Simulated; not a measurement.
# SnS2 monolayer (1T): optical mode 1 Eg to Bg single part against strain, fitted and tested on a withheld row

System: SnS2 monolayer (1T), 1 Sn and 2 S in the cell. From the study “SnS2 monolayer (1T) under uniaxial strain along a, the zigzag direction, with the width clamped”.

Method: DFT PBE, scalar-relativistic, plane waves, PAW; PAW set soft_1. Settings shared by all rows: cutoff 420 eV. The width is clamped, so the contraction across the strain that a free sheet shows is left out. These are harmonic frequencies at zero temperature: anharmonic shifts, linewidths and thermal expansion are left out. Spin-orbit coupling is left out, which can matter for the heavy elements here. The starting cell was built on a prototype and not taken from a measurement. Only the zone centre was solved, so an instability at another wavevector cannot show here. In a sheet the LO-TO splitting vanishes at the zone centre, so no such term is missing here.

Optical modes are counted from below at rest and tracked from member to member by their patterns, and modes that stay within 0.3 cm⁻¹ of each other stand once; the cell is clamped and the atoms are relaxed.

The table, with one value held back:

| strain (%) | optical mode 1 Eg to Bg single part (cm⁻¹) |
| --- | --- |
| -3 | 191.27 |
| -2 | 189.92 |
| -1 | ? |
| 0 | 187.20 |
| 1 | 185.88 |
| 2 | 184.58 |
| 3 | 183.37 |
| 4 | 182.24 |
| 5 | 181.20 |

Choose a law, fit it, and give the withheld optical mode 1 Eg to Bg single part (strain = -1 %).

**Law.** A mode that keeps its pattern shifts smoothly with strain, linearly at first; a cubic holds the slope and its change. In symbols, ω = c0 + c1 x + c2 x² + c3 x³, x in %, with optical mode 1 Eg to Bg single part in cm⁻¹.

**Fit.** Least squares on 8 rows gives c0 = 187.202, c1 = -1.3455, c2 = 0.013153 and c3 = 0.0031924.

| strain (%) | computed | fit | computed − fit |
| --- | --- | --- | --- |
| -3 | 191.27 | 191.271 | -0.001 |
| -2 | 189.92 | 189.920 | 0.000 |
| 0 | 187.20 | 187.202 | -0.002 |
| 1 | 185.88 | 185.873 | 0.007 |
| 2 | 184.58 | 184.589 | -0.009 |
| 3 | 183.37 | 183.370 | 0.000 |
| 4 | 182.24 | 182.235 | 0.005 |
| 5 | 181.20 | 181.202 | -0.002 |

At zero strain the mode shifts by -1.35 cm⁻¹, or -0.719 %, for each percent of strain.

**Prediction.** At strain = -1 % the law predicts 188.557 cm⁻¹. The computed value is 188.54 cm⁻¹, 0.017 below the prediction (under 0.1 % of it). The row lies between fitted rows, so this is an interpolation. The miss is 3.8 times the rms residual of the fit, 0.005.

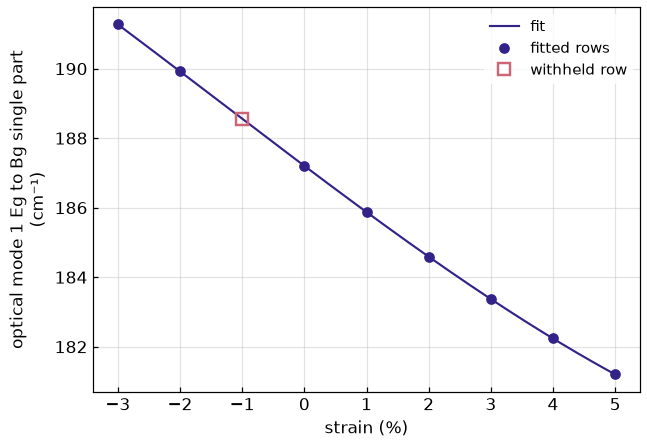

The rows, the fitted law and the withheld row.

Measured cost of this study's runs, whether or not they are used above (PBE, SnS2, 3 atoms, cutoff 420 eV), all on 4 threads of Arm Neoverse V2, shared host:

| run | k-mesh | runs | wall time |
| --- | --- | --- | --- |
| cell relaxation | 6×6×1 | 1 | 5.2 s |
| cell relaxation | 9×9×1 | 2 | 4.7 to 6.3 s each |
| DFPT phonons | 9×9×1 | 9 | 28 to 38 s each |
| relaxation of atoms | 9×9×1 | 8 | 8.7 to 11 s each |

[Hosts, paths, dates, database ids (printed as entryN), source tags and the programs' standing remarks are cut or masked in the printed files.]
